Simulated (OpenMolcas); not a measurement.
**BMK/ANO-L-VTZP (RICD fitting) run of SiF4 (silicon tetrafluoride)**

What is the vertical singlet–triplet gap of SiF4 (silicon tetrafluoride) at BMK/ANO-L-VTZP (RICD fitting)? 

The results are computed with OpenMolcas 26.06.

### Step 1. The system as given

The species is SiF4 (5 atoms), meant as a singlet with charge 0. SMILES: `F[Si](F)(F)F`. The shape is that of a GFN2-xTB optimisation.

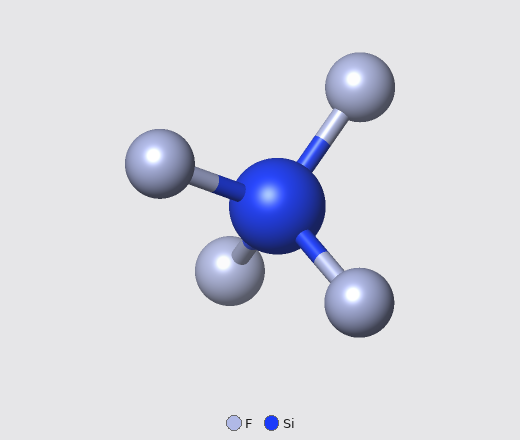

Viewed from a chosen angle; fluorine light blue, silicon blue.

### Step 2. The energy at BMK/ANO-L-VTZP (RICD fitting)

The input, job.inp:

```
>>> EXPORT MOLCAS_PRINT=2

&gateway
  coord
  5
  bohr
  F      0.26796316    -1.49772134     2.53771321
  Si     0.00056692     0.00011338    -0.00024566
  F     -1.98447699     2.16675997     0.34867337
  F     -0.90139936    -1.83339339    -2.14151323
  F      2.61734627     1.16422247    -0.74462768
  basis
  ANO-L-VTZP
  group
  NoSym
  ricd

&seward

&scf
  ksdft
  2
  1.0 HYB_MGGA_X_BMK
  1.0 GGA_C_BMK
  prorbitals
  1 1
```

Command:

```bash
$ export MOLCAS_MEM=1860
$ pymolcas job.inp > job.log
```

What it wrote:

```text
--- Start Module: gateway ---
[...]
--- Stop Module: gateway /rc=_RC_ALL_IS_WELL_ ---
[...]
--- Start Module: seward ---
[...]
      Basis functions          154
--- Stop Module: seward /rc=_RC_ALL_IS_WELL_ ---
[...]
--- Start Module: scf ---
[...]
       Convergence after   9 Iterations
[...]
::    Total KS-DFT energy                            -689.1241744305
[...]
      Total spin, S                                     0.0000000000
[...]
      Total electronic charge=   50.000000
      Total            charge=   -0.000000
[...]
      Dipole Moment (debye):
      Origin of the operator (angstrom)=    0.0000    0.0000   -0.0000
                   X=  3.4185E-03               Y=  9.3795E-04               Z= -9.8387E-04           Total=  3.6788E-03
      Quadrupole Moment (debye*angstrom):
[...]
--- Stop Module: scf /rc=_RC_ALL_IS_WELL_ ---
[...]
```

Run time: 31 s. Hardware: 1 thread of Arm Neoverse V1, shared host; peak memory 0.15 GiB.

### Step 3. The triplet

The input, job.inp:

```
&GATEWAY
 Coord
 5
 bohr
 F      0.26796316    -1.49772134     2.53771321
 Si     0.00056692     0.00011338    -0.00024566
 F     -1.98447699     2.16675997     0.34867337
 F     -0.90139936    -1.83339339    -2.14151323
 F      2.61734627     1.16422247    -0.74462768
 Basis
 ANO-L-VTZP
 Group
 NoSym
 RICD

&SEWARD

&SCF
 UHF
 Spin
 3
 KSDFT
 2
 1.0 HYB_MGGA_X_BMK
 1.0 GGA_C_BMK
 PrOrbitals
 1 1
```

Command:

```bash
$ export MOLCAS_MEM=1860
$ pymolcas job.inp > job.log
```

What it wrote:

```text
--- Start Module: gateway ---
[...]
--- Stop Module: gateway /rc=_RC_ALL_IS_WELL_ ---
[...]
--- Start Module: seward ---
[...]
      Basis functions          154
--- Stop Module: seward /rc=_RC_ALL_IS_WELL_ ---
[...]
--- Start Module: scf ---
[...]
       Convergence after 284 Iterations
[...]
::    Total KS-DFT energy                            -688.6957785502
[...]
      Total spin, S                                     1.0032072350
[...]
      Total electronic charge=   50.000000
      Total            charge=   -0.000000
[...]
      Dipole Moment (debye):
      Origin of the operator (angstrom)=    0.0000    0.0000   -0.0000
                   X=  2.3115E-01               Y= -2.5300E-01               Z= -5.6014E-02           Total=  3.4724E-01
      Quadrupole Moment (debye*angstrom):
[...]
--- Stop Module: scf /rc=_RC_ALL_IS_WELL_ ---
[...]
```

Run time: 19 min. Hardware: 1 thread of Arm Neoverse V1, shared host; peak memory 0.23 GiB.

### Step 4. What came out

At BMK/ANO-L-VTZP (RICD fitting):

| quantity | value |
| --- | --- |
| singlet: total energy | -689.12417 Eh |
| singlet: dipole moment | 0.00 D |
| singlet: HOMO energy | -14.14 eV |
| singlet: LUMO energy | 0.90 eV |
| singlet: HOMO–LUMO gap | 15.04 eV |
| triplet: total energy | -688.69578 Eh |
| triplet: dipole moment | 0.35 D |
| triplet: HOMO energy (highest over α and β) | -3.07 eV |
| triplet: ⟨S²⟩ | 2.010 |
| vertical energy of the triplet above the singlet | 11.657 eV |

This program's gradients are faulty for this kind of reference, so any forces in the log (triplet) can't be trusted; the energy can. At this shape the triplet lies 11.66 eV (269 kcal/mol) above the singlet. Mulliken charges (singlet) run from -0.29 on F4 to +1.16 on Si2; they depend strongly on the basis. Mulliken charges (triplet) run from -0.20 on F3 to +0.10 on Si2; they depend strongly on the basis.
